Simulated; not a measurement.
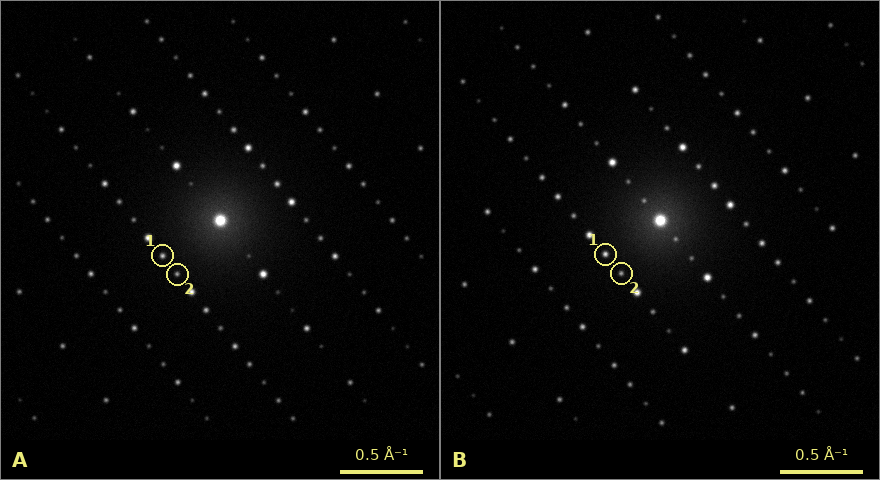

Kinematic electron diffraction patterns (120 kV, B = 0.5 Å², same scale) along [1-10] of the run's own cell, for the start and the end of one relaxation of PtW2 with DFT PBE, scalar-relativistic, plane waves, PAW. k mesh 18×18×18. The start is a generated model structure, and the relaxation ends in the nearest stationary point of its symmetry, not necessarily the ground state. Spot 1 is 0 0 -1 and spot 2 is 1 1 0 in both.

Start structure:

```yaml
crystal:
  lattice:
    - [1.47294, 0.85040, 6.54979]
    - [-1.47294, 0.85040, 6.54979]
    - [0.00000, -1.70081, 6.54979]
  atoms:
    - { symbol: Pt, position: [0.00000, 0.00000, 0.00000] }
    - { symbol: W, position: [0.78320, 0.78320, 0.78320] }
    - { symbol: W, position: [0.21680, 0.21680, 0.21680] }
```

**Which pattern belongs to the start structure, and which to the relaxed one?**

B is the start: its cell gives d(1) = 2.530 Å, d(2) = 2.469 Å and an angle of 22.0°. A is the relaxed structure, with d(1) = 2.411 Å (-4.7 %), d(2) = 2.365 Å (-4.2 %) and 19.5°.

**Name reflections whose intensity changes strongly on relaxation.**

8 8 8, 1 1 1 fade out of sight; 6 6 5 comes into sight; 6 6 7 goes from 11 to 1.6 % of the strongest spot; 7 7 8 goes from 2 to 9.9 % of the strongest spot; 3 3 4 goes from 25 to 7.3 % of the strongest spot.

**What did the relaxation do to the structure and the energy?**

The volume changed by -2.8 % to 15.95 Å³ an atom; with the mean shift removed, the atoms moved by up to 0.15 Å relative to the cell; the space group stayed R-3m (No. 166); the free energy fell by 220 meV an atom. Relaxed cell: a = 7.223 Å, b = 7.223 Å, c = 7.223 Å, α = 22.37°, β = 22.37°, γ = 22.37°.

The PBE cell relaxation behind this (3 atoms in its input) took 3 min (wall time) on one thread of Intel Xeon 6975P-C (Granite Rapids), with a peak memory of 0.87 GiB. The command was `dft run input.yaml --threads 1 --pin off --max-ram 2560MiB --backend cpu --events-out ev --progress --plain --runs-dir out`. The host was shared, and the program was a development build.
